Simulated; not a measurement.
# States layer by layer in SrGeO₃ (001), GeO₂ faces, 5 units

The density of states of SrGeO₃ (001), GeO₂ faces, 5 units, projected onto the atoms of each layer (PBEsol, 10 × 10 k-points in the plane). Symbols along the top name the layers, the dashed line is the Fermi level. The brightest or darkest 1 % of values share one colour.

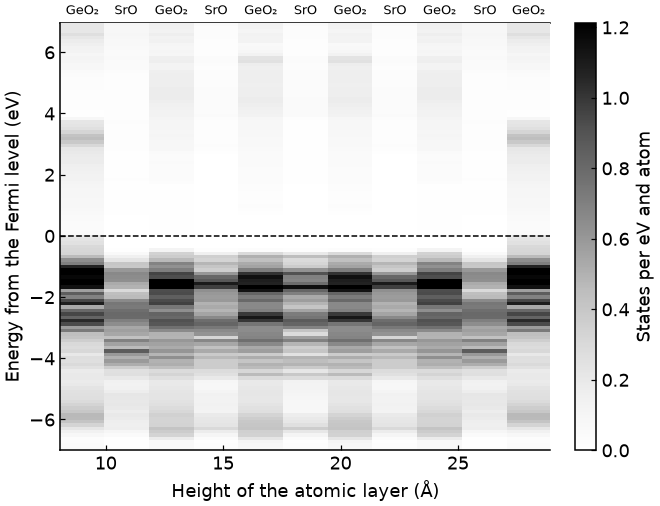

Within 1 eV of the Fermi level the GeO₂ layers at 9.0 and 28.0 Å have the most states, 0.22 per eV and atom, and the SrO layers at 10.9 and 26.1 Å the fewest, 0.05.

Unless a measurement is named, the values are calculated.

Cost of the run (relaxation of atoms and DOS, PBEsol, Sr5Ge6O17, 28 atoms, k-mesh 10×10×1, cutoff 420 eV): 13 min of wall time on 4 threads of Arm Neoverse V1, shared host.
